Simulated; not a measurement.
# Thickness series of a Hf/GaN/TaC junction, part 5 of 7

How fast does the current through Hf/GaN/TaC fall with each added layer? The lower electrode is Hf hcp(0001), the upper one TaC rock salt(111); the barrier is GaN zinc blende(111) (whole bilayers). In the first transport cell, after relaxation, the nearest pair of electrode and barrier is Hf–N at 2.49 Å, at a slant, at the lower face and C–Ga at 2.46 Å, at a slant, at the upper one. All share a net of side 3.2 Å, which strains the lower electrode by +0.0 %, the upper one by +1.0 % and the barrier by -0.5 %, against typed lattice constants near PBE's. The first steps treat the bulk electrodes alone.

PBE DFT, plane waves, PAW files (the session's first sound run).

So far, transmission at the Fermi level (a spin, zone mean): step 5 (transmission over a wide range of energy) 0.00653; step 6 (conductance on a fine mesh, atomic planes in the barrier 4, gap between the …) 0.0102; step 7 (conductance, 32 atoms) 0.00576.

**8. Conductance, atomic planes in the barrier 8, gap between the electrodes 12.15 Å**

Level of this step: PBE DFT, plane waves, PAW files; ballistic transmission by layer matching between semi-infinite leads.

System of this step: Hf/GaN/TaC. The cell holds 34 atoms: 11 Hf, 4 N, 4 Ga, 8 C and 7 Ta. Cell: a = 3.200 Å, b = 3.200 Å, c = 69.268 Å, α = 90.0°, β = 90.0°, γ = 120.0°. Regions: left electrode, 11 atoms (11 Hf); barrier, 8 atoms (4 N and 4 Ga); right electrode, 15 atoms (8 C and 7 Ta). Vacuum lies along c.

Barrier layers are added or taken out in the middle, and the relaxed faces stay.

input.yaml reads:

```yaml
crystal:
  lattice:
    - [3.2, 0.0, 0.0]
    - [-1.6, 2.7712812921, 0.0]
    - [0.0, 0.0, 69.2681067279]
  atoms:
    - { symbol: Hf, position: [0.0, 0.0, 0.1010566093] }
    - { symbol: Hf, position: [0.33333333, 0.66666667, 0.1377154659] }
    - { symbol: Hf, position: [0.0, 0.0, 0.1743743224] }
    - { symbol: Hf, position: [0.33333333, 0.66666667, 0.211033179] }
    - { symbol: Hf, position: [0.0, 0.0, 0.2476920356] }
    - { symbol: Hf, position: [0.33333333, 0.66666667, 0.2843508921] }
    - { symbol: Hf, position: [0.0, 0.0, 0.3210097487] }
    - { symbol: Hf, position: [0.33333333, 0.66666667, 0.3576686053] }
    - { symbol: Hf, position: [0.0, 0.0, 0.3943274618] }
    - { symbol: Hf, position: [0.33333333, 0.66666667, 0.4309863184] }
    - { symbol: Hf, position: [0.0, 0.0, 0.4668666107] }
    - { symbol: "N", position: [0.33333333, 0.66666667, 0.4909330156] }
    - { symbol: Ga, position: [0.66666667, 0.33333333, 0.5032558588] }
    - { symbol: "N", position: [0.66666667, 0.33333333, 0.5305963545] }
    - { symbol: Ga, position: [0.0, 0.0, 0.5415060039] }
    - { symbol: "N", position: [0.0, 0.0, 0.5688522505] }
    - { symbol: Ga, position: [0.33333333, 0.66666667, 0.5797618999] }
    - { symbol: "N", position: [0.33333333, 0.66666667, 0.6071081465] }
    - { symbol: Ga, position: [0.66666667, 0.33333333, 0.6189117621] }
    - { symbol: C, position: [0.0, 0.0, 0.642259599] }
    - { symbol: Ta, position: [0.33333333, 0.66666667, 0.6583506252] }
    - { symbol: C, position: [0.66666667, 0.33333333, 0.676857761] }
    - { symbol: Ta, position: [0.0, 0.0, 0.6953648968] }
    - { symbol: C, position: [0.33333333, 0.66666667, 0.7138720326] }
    - { symbol: Ta, position: [0.66666667, 0.33333333, 0.7323791684] }
    - { symbol: C, position: [0.0, 0.0, 0.7508863042] }
    - { symbol: Ta, position: [0.33333333, 0.66666667, 0.76939344] }
    - { symbol: C, position: [0.66666667, 0.33333333, 0.7879005758] }
    - { symbol: Ta, position: [0.0, 0.0, 0.8064077116] }
    - { symbol: C, position: [0.33333333, 0.66666667, 0.8249148474] }
    - { symbol: Ta, position: [0.66666667, 0.33333333, 0.8434219833] }
    - { symbol: C, position: [0.0, 0.0, 0.8619291191] }
    - { symbol: Ta, position: [0.33333333, 0.66666667, 0.8804362549] }
    - { symbol: C, position: [0.66666667, 0.33333333, 0.8989433907] }
kpoints:
  mp_grid: { grid: [12, 12, 1] }
scf:
  occupations: { method: fermi_dirac, width: 0.1 }
  max_iter: 150
hamiltonian:
  xc: pbe
output:
  transmission:
    kmesh: [30, 30]
    e_range: [-0.26, 0.27]
    de: 0.0375
    leads: [[4, 6], [26, 28]]
```

On the command line:

```
> dft run input.yaml --threads 4 --pin off --max-ram 12288MiB --backend cpu --events-out ev --progress --plain --runs-dir out
```

Numbers of over 12 decimals in the logs are rounded to 6 here.

What it wrote:

```text
[...]
Crystal: 34 atoms, lattice volume = 614.277 Å³
Basis set: ecut = 420 eV, 12171 PW (Γ)
Bands: 289, of which v1, the nominal top of the filled ones, is band 241 counted from 1 (240 counted from 0)
Symmetry: 6 space group operations
[...]
k-points: 19 of 144 (time reversal used)
[...]
channels       : 6.733333e-1 a spin
[...]
slowest decay  : 0.0553 /Å at (0.2000, 0.0000)
[...]
filled         : 21.7 meV under the level at which it is neutral
    channels       : 1.280000e0 a spin
[...]
slowest decay  : 0.0198 /Å at (0.3333, 0.3000)
  junction   : crystal 0 to crystal 1, 20.27 to 53.18 Å
    transmission   : 5.696604e-3 a spin
[...]
resistance     : 1.9838e-1 Ω µm² beyond half of each lead's own
[key lines of the parts left out:]
SCF converged after 12 iterations
Free energy (F): -261141.767207 eV
Fermi energy:    13.780445 eV
```

Wall time 7 min (4 threads of Arm Neoverse V1, shared host); peak memory 4.9 GiB.

One spin. Table of transmission, zone mean by energy, zero at the Fermi level:

```csv
energy (eV),"transmission, zone mean"
-0.260,1.1e-4
-0.223,1.3e-4
-0.185,2.2e-4
-0.147,4.9e-4
-0.110,9.5e-4
-0.072,0.00590
-0.035,0.00564
0.003,0.00570
0.040,0.00605
0.077,0.00667
0.115,0.00759
0.152,0.00893
0.190,0.0104
0.228,0.0120
0.265,0.0139
```

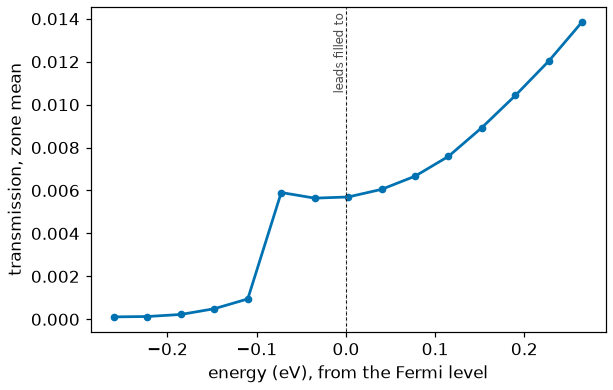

Transmission, zone mean against energy.

G = 5.0e12 S/m² (1/G = 0.200 Ω µm²), 1.0 times the step before of this kind, a change inside the error estimates. The largest error estimate is 58 %, from the mesh across the current. In the worse lead the potential repeats within 32 meV, which the program flags as too much for a lead, so G carries that doubt.

**9. Conductance, atomic planes in the barrier 10, gap between the electrodes 14.8 Å**

System of this step: Hf/GaN/TaC. The cell holds 36 atoms: 11 Hf, 5 N, 5 Ga, 8 C and 7 Ta. Cell: a = 3.200 Å, b = 3.200 Å, c = 71.918 Å, α = 90.0°, β = 90.0°, γ = 120.0°. Regions: left electrode, 11 atoms (11 Hf); barrier, 10 atoms (5 N and 5 Ga); right electrode, 15 atoms (8 C and 7 Ta). Vacuum lies along c.

Barrier layers are added or taken out in the middle, and the relaxed faces stay.

input.yaml reads:

```yaml
crystal:
  lattice:
    - [3.2, 0.0, 0.0]
    - [-1.6, 2.7712812921, 0.0]
    - [0.0, 0.0, 71.9180202135]
  atoms:
    - { symbol: Hf, position: [0.0, 0.0, 0.0973330464] }
    - { symbol: Hf, position: [0.33333333, 0.66666667, 0.1326411595] }
    - { symbol: Hf, position: [0.0, 0.0, 0.1679492725] }
    - { symbol: Hf, position: [0.33333333, 0.66666667, 0.2032573856] }
    - { symbol: Hf, position: [0.0, 0.0, 0.2385654987] }
    - { symbol: Hf, position: [0.33333333, 0.66666667, 0.2738736117] }
    - { symbol: Hf, position: [0.0, 0.0, 0.3091817248] }
    - { symbol: Hf, position: [0.33333333, 0.66666667, 0.3444898379] }
    - { symbol: Hf, position: [0.0, 0.0, 0.3797979509] }
    - { symbol: Hf, position: [0.33333333, 0.66666667, 0.415106064] }
    - { symbol: Hf, position: [0.0, 0.0, 0.4496643] }
    - { symbol: "N", position: [0.33333333, 0.66666667, 0.4728439467] }
    - { symbol: Ga, position: [0.66666667, 0.33333333, 0.4847127387] }
    - { symbol: "N", position: [0.66666667, 0.33333333, 0.5110458381] }
    - { symbol: Ga, position: [0.0, 0.0, 0.5215535072] }
    - { symbol: "N", position: [0.0, 0.0, 0.5478921456] }
    - { symbol: Ga, position: [0.33333333, 0.66666667, 0.5583998147] }
    - { symbol: "N", position: [0.33333333, 0.66666667, 0.584738453] }
    - { symbol: Ga, position: [0.66666667, 0.33333333, 0.5952461222] }
    - { symbol: "N", position: [0.66666667, 0.33333333, 0.6215847605] }
    - { symbol: Ga, position: [0.0, 0.0, 0.6329534565] }
    - { symbol: C, position: [0.33333333, 0.66666667, 0.6554410118] }
    - { symbol: Ta, position: [0.66666667, 0.33333333, 0.6709391431] }
    - { symbol: C, position: [0.0, 0.0, 0.6887643593] }
    - { symbol: Ta, position: [0.33333333, 0.66666667, 0.7065895755] }
    - { symbol: C, position: [0.66666667, 0.33333333, 0.7244147917] }
    - { symbol: Ta, position: [0.0, 0.0, 0.7422400079] }
    - { symbol: C, position: [0.33333333, 0.66666667, 0.760065224] }
    - { symbol: Ta, position: [0.66666667, 0.33333333, 0.7778904402] }
    - { symbol: C, position: [0.0, 0.0, 0.7957156564] }
    - { symbol: Ta, position: [0.33333333, 0.66666667, 0.8135408726] }
    - { symbol: C, position: [0.66666667, 0.33333333, 0.8313660888] }
    - { symbol: Ta, position: [0.0, 0.0, 0.849191305] }
    - { symbol: C, position: [0.33333333, 0.66666667, 0.8670165212] }
    - { symbol: Ta, position: [0.66666667, 0.33333333, 0.8848417374] }
    - { symbol: C, position: [0.0, 0.0, 0.9026669536] }
kpoints:
  mp_grid: { grid: [12, 12, 1] }
scf:
  occupations: { method: fermi_dirac, width: 0.1 }
  max_iter: 150
hamiltonian:
  xc: pbe
output:
  transmission:
    kmesh: [30, 30]
    e_range: [-0.26, 0.27]
    de: 0.0375
    leads: [[4, 6], [28, 30]]
```

What it wrote:

```text
[...]
Crystal: 36 atoms, lattice volume = 637.776 Å³
Basis set: ecut = 420 eV, 12637 PW (Γ)
Bands: 300, of which v1, the nominal top of the filled ones, is band 250 counted from 1 (249 counted from 0)
Symmetry: 6 space group operations
[...]
k-points: 19 of 144 (time reversal used)
[...]
channels       : 6.733333e-1 a spin
[...]
slowest decay  : 0.0553 /Å at (0.2000, 0.0000)
[...]
filled         : 21.5 meV under the level at which it is neutral
    channels       : 1.280000e0 a spin
[...]
slowest decay  : 0.0195 /Å at (0.3333, 0.3000)
  junction   : crystal 0 to crystal 1, 20.27 to 55.83 Å
    transmission   : 6.867805e-3 a spin
[...]
resistance     : 1.6575e-1 Ω µm² beyond half of each lead's own
[key lines of the parts left out:]
SCF converged after 12 iterations
Free energy (F): -265309.597772 eV
Fermi energy:    13.671579 eV
```

Elapsed: 8.1 min, on 4 threads; peak memory 5.2 GiB.

G = 6.0e12 S/m² (1/G = 0.167 Ω µm²), 1.2 times the step before of this kind, a change inside the error estimates. The largest error estimate is 73 %, from the mesh across the current. In the worse lead the potential repeats within 32 meV, which the program flags as too much for a lead, so G carries that doubt.

**10. Conductance on a fine mesh, atomic planes in the barrier 12, gap between the electrodes 17.45 Å**

System of this step: Hf/GaN/TaC. The cell holds 38 atoms: 11 Hf, 6 N, 6 Ga, 8 C and 7 Ta. Its edges and angles: a = 3.200 Å, b = 3.200 Å, c = 74.568 Å, α = 90.0°, β = 90.0°, γ = 120.0°. Regions: left electrode, 11 atoms (11 Hf); barrier, 12 atoms (6 N and 6 Ga); right electrode, 15 atoms (8 C and 7 Ta). Vacuum lies along c.

Barrier layers are added or taken out in the middle, and the relaxed faces stay.

input.yaml reads:

```yaml
crystal:
  lattice:
    - [3.2, 0.0, 0.0]
    - [-1.6, 2.7712812921, 0.0]
    - [0.0, 0.0, 74.5679336992]
  atoms:
    - { symbol: Hf, position: [0.0, 0.0, 0.0938741313] }
    - { symbol: Hf, position: [0.33333333, 0.66666667, 0.1279275034] }
    - { symbol: Hf, position: [0.0, 0.0, 0.1619808754] }
    - { symbol: Hf, position: [0.33333333, 0.66666667, 0.1960342475] }
    - { symbol: Hf, position: [0.0, 0.0, 0.2300876195] }
    - { symbol: Hf, position: [0.33333333, 0.66666667, 0.2641409915] }
    - { symbol: Hf, position: [0.0, 0.0, 0.2981943636] }
    - { symbol: Hf, position: [0.33333333, 0.66666667, 0.3322477356] }
    - { symbol: Hf, position: [0.0, 0.0, 0.3663011077] }
    - { symbol: Hf, position: [0.33333333, 0.66666667, 0.4003544797] }
    - { symbol: Hf, position: [0.0, 0.0, 0.4336846231] }
    - { symbol: "N", position: [0.33333333, 0.66666667, 0.4560405369] }
    - { symbol: Ga, position: [0.66666667, 0.33333333, 0.4674875487] }
    - { symbol: "N", position: [0.66666667, 0.33333333, 0.4928848513] }
    - { symbol: Ga, position: [0.0, 0.0, 0.5030191104] }
    - { symbol: "N", position: [0.0, 0.0, 0.5284217551] }
    - { symbol: Ga, position: [0.33333333, 0.66666667, 0.5385560142] }
    - { symbol: "N", position: [0.33333333, 0.66666667, 0.5639586589] }
    - { symbol: Ga, position: [0.66666667, 0.33333333, 0.574092918] }
    - { symbol: "N", position: [0.66666667, 0.33333333, 0.5994955627] }
    - { symbol: Ga, position: [0.0, 0.0, 0.6096298218] }
    - { symbol: "N", position: [0.0, 0.0, 0.6350324665] }
    - { symbol: Ga, position: [0.33333333, 0.66666667, 0.6459971542] }
    - { symbol: C, position: [0.66666667, 0.33333333, 0.6676855714] }
    - { symbol: Ta, position: [0.0, 0.0, 0.6826329471] }
    - { symbol: C, position: [0.33333333, 0.66666667, 0.6998247103] }
    - { symbol: Ta, position: [0.66666667, 0.33333333, 0.7170164735] }
    - { symbol: C, position: [0.0, 0.0, 0.7342082367] }
    - { symbol: Ta, position: [0.33333333, 0.66666667, 0.7513999999] }
    - { symbol: C, position: [0.66666667, 0.33333333, 0.7685917631] }
    - { symbol: Ta, position: [0.0, 0.0, 0.7857835263] }
    - { symbol: C, position: [0.33333333, 0.66666667, 0.8029752895] }
    - { symbol: Ta, position: [0.66666667, 0.33333333, 0.8201670527] }
    - { symbol: C, position: [0.0, 0.0, 0.8373588159] }
    - { symbol: Ta, position: [0.33333333, 0.66666667, 0.8545505791] }
    - { symbol: C, position: [0.66666667, 0.33333333, 0.8717423423] }
    - { symbol: Ta, position: [0.0, 0.0, 0.8889341055] }
    - { symbol: C, position: [0.33333333, 0.66666667, 0.9061258687] }
kpoints:
  mp_grid: { grid: [12, 12, 1] }
scf:
  occupations: { method: fermi_dirac, width: 0.1 }
  max_iter: 150
hamiltonian:
  xc: pbe
output:
  transmission:
    kmesh: [30, 30]
    e_range: [-0.26, 0.27]
    de: 0.0375
    leads: [[4, 6], [30, 32]]
```

What it wrote:

```text
[...]
Crystal: 38 atoms, lattice volume = 661.276 Å³
Basis set: ecut = 420 eV, 13101 PW (Γ)
Bands: 311, of which v1, the nominal top of the filled ones, is band 259 counted from 1 (258 counted from 0)
Symmetry: 6 space group operations
[...]
k-points: 19 of 144 (time reversal used)
[...]
channels       : 6.733333e-1 a spin
[...]
slowest decay  : 0.0553 /Å at (0.2000, 0.0000)
[...]
filled         : 21.6 meV under the level at which it is neutral
    channels       : 1.280000e0 a spin
[...]
slowest decay  : 0.0196 /Å at (0.3333, 0.3000)
  junction   : crystal 0 to crystal 1, 20.27 to 58.48 Å
    transmission   : 7.734402e-3 a spin
[...]
resistance     : 1.5200e-1 Ω µm² beyond half of each lead's own
[key lines of the parts left out:]
SCF converged after 12 iterations
Free energy (F): -269477.439973 eV
Fermi energy:    13.567487 eV
```

Wall time 8.2 min (4 threads); peak memory 5.6 GiB.

G = 6.5e12 S/m² (1/G = 0.153 Ω µm²), 1.1 times the step before of this kind, a change inside the error estimates. The largest error estimate is 77 %, from the mesh across the current. In the worse lead the potential repeats within 32 meV, which the program flags as too much for a lead, so G carries that doubt.

**11. Conductance, atomic planes in the barrier 14, gap between the electrodes 20.1 Å**

System of this step: Hf/GaN/TaC. The cell holds 40 atoms: 11 Hf, 7 N, 7 Ga, 8 C and 7 Ta. Cell: a = 3.200 Å, b = 3.200 Å, c = 77.218 Å, α = 90.0°, β = 90.0°, γ = 120.0°. Regions: left electrode, 11 atoms (11 Hf); barrier, 14 atoms (7 N and 7 Ga); right electrode, 15 atoms (8 C and 7 Ta). Vacuum lies along c.

Barrier layers are added or taken out in the middle, and the relaxed faces stay.

input.yaml reads:

```yaml
crystal:
  lattice:
    - [3.2, 0.0, 0.0]
    - [-1.6, 2.7712812921, 0.0]
    - [0.0, 0.0, 77.2178471848]
  atoms:
    - { symbol: Hf, position: [0.0, 0.0, 0.090652618] }
    - { symbol: Hf, position: [0.33333333, 0.66666667, 0.1235373678] }
    - { symbol: Hf, position: [0.0, 0.0, 0.1564221177] }
    - { symbol: Hf, position: [0.33333333, 0.66666667, 0.1893068675] }
    - { symbol: Hf, position: [0.0, 0.0, 0.2221916174] }
    - { symbol: Hf, position: [0.33333333, 0.66666667, 0.2550763672] }
    - { symbol: Hf, position: [0.0, 0.0, 0.2879611171] }
    - { symbol: Hf, position: [0.33333333, 0.66666667, 0.3208458669] }
    - { symbol: Hf, position: [0.0, 0.0, 0.3537306168] }
    - { symbol: Hf, position: [0.33333333, 0.66666667, 0.3866153666] }
    - { symbol: Hf, position: [0.0, 0.0, 0.4188017071] }
    - { symbol: "N", position: [0.33333333, 0.66666667, 0.4403904247] }
    - { symbol: Ga, position: [0.66666667, 0.33333333, 0.4514446052] }
    - { symbol: "N", position: [0.66666667, 0.33333333, 0.4759703392] }
    - { symbol: Ga, position: [0.0, 0.0, 0.4857568171] }
    - { symbol: "N", position: [0.0, 0.0, 0.5102877099] }
    - { symbol: Ga, position: [0.33333333, 0.66666667, 0.5200741878] }
    - { symbol: "N", position: [0.33333333, 0.66666667, 0.5446050805] }
    - { symbol: Ga, position: [0.66666667, 0.33333333, 0.5543915585] }
    - { symbol: "N", position: [0.66666667, 0.33333333, 0.5789224512] }
    - { symbol: Ga, position: [0.0, 0.0, 0.5887089292] }
    - { symbol: "N", position: [0.0, 0.0, 0.6132398219] }
    - { symbol: Ga, position: [0.33333333, 0.66666667, 0.6230262999] }
    - { symbol: "N", position: [0.33333333, 0.66666667, 0.6475571926] }
    - { symbol: Ga, position: [0.66666667, 0.33333333, 0.6581456011] }
    - { symbol: C, position: [0.0, 0.0, 0.6790897288] }
    - { symbol: Ta, position: [0.33333333, 0.66666667, 0.6935241499] }
    - { symbol: C, position: [0.66666667, 0.33333333, 0.710125937] }
    - { symbol: Ta, position: [0.0, 0.0, 0.7267277241] }
    - { symbol: C, position: [0.33333333, 0.66666667, 0.7433295112] }
    - { symbol: Ta, position: [0.66666667, 0.33333333, 0.7599312983] }
    - { symbol: C, position: [0.0, 0.0, 0.7765330853] }
    - { symbol: Ta, position: [0.33333333, 0.66666667, 0.7931348724] }
    - { symbol: C, position: [0.66666667, 0.33333333, 0.8097366595] }
    - { symbol: Ta, position: [0.0, 0.0, 0.8263384466] }
    - { symbol: C, position: [0.33333333, 0.66666667, 0.8429402337] }
    - { symbol: Ta, position: [0.66666667, 0.33333333, 0.8595420208] }
    - { symbol: C, position: [0.0, 0.0, 0.8761438079] }
    - { symbol: Ta, position: [0.33333333, 0.66666667, 0.892745595] }
    - { symbol: C, position: [0.66666667, 0.33333333, 0.909347382] }
kpoints:
  mp_grid: { grid: [12, 12, 1] }
scf:
  occupations: { method: fermi_dirac, width: 0.1 }
  max_iter: 150
hamiltonian:
  xc: pbe
output:
  transmission:
    kmesh: [30, 30]
    e_range: [-0.26, 0.27]
    de: 0.0375
    leads: [[4, 6], [32, 34]]
```

What it wrote:

```text
[...]
Crystal: 40 atoms, lattice volume = 684.776 Å³
Basis set: ecut = 420 eV, 13543 PW (Γ)
Bands: 321, of which v1, the nominal top of the filled ones, is band 268 counted from 1 (267 counted from 0)
Symmetry: 6 space group operations
[...]
k-points: 19 of 144 (time reversal used)
[...]
channels       : 6.733333e-1 a spin
[...]
slowest decay  : 0.0553 /Å at (0.2000, 0.0000)
[...]
filled         : 21.5 meV under the level at which it is neutral
    channels       : 1.280000e0 a spin
[...]
slowest decay  : 0.0194 /Å at (0.3333, 0.3000)
  junction   : crystal 0 to crystal 1, 20.27 to 61.13 Å
    transmission   : 6.891706e-3 a spin
[...]
resistance     : 1.8268e-1 Ω µm² beyond half of each lead's own
[key lines of the parts left out:]
SCF converged after 13 iterations
Free energy (F): -273645.288334 eV
Fermi energy:    13.468003 eV
```

It took 10 min on 4 threads; peak memory 5.9 GiB; 38 min of CPU time.

One spin. Transmission, zone mean against energy, zero at the Fermi level:

```csv
energy (eV),"transmission, zone mean"
-0.260,2.5e-6
-0.223,3.7e-6
-0.185,2.0e-5
-0.147,1.4e-4
-0.110,3.4e-4
-0.072,0.00317
-0.035,0.00564
0.003,0.00689
0.040,0.00739
0.077,0.00724
0.115,0.00659
0.152,0.00576
0.190,0.00578
0.228,0.00599
0.265,0.00416
```

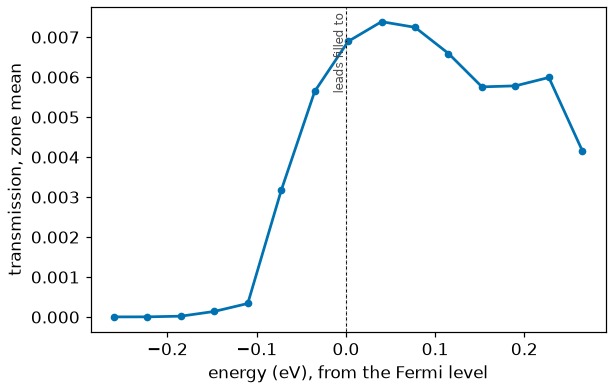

Transmission, zone mean against energy.

G = 5.4e12 S/m² (1/G = 0.184 Ω µm²), 0.83 times the step before of this kind, a change inside the error estimates. The largest error estimate is 73 %, from the mesh across the current. In the worse lead the potential repeats within 32 meV, which the program flags as too much for a lead, so G carries that doubt.

[end of part 5 of 7]

[Logs are printed without paths, hosts, clocks, repeated set-up lines and the standing remarks that a program may print on its own settings, such as how far it seeks lower states.]

[Hosts, paths, dates, database ids (printed as entryN), source tags and the programs' standing remarks are cut or masked in the printed files.]
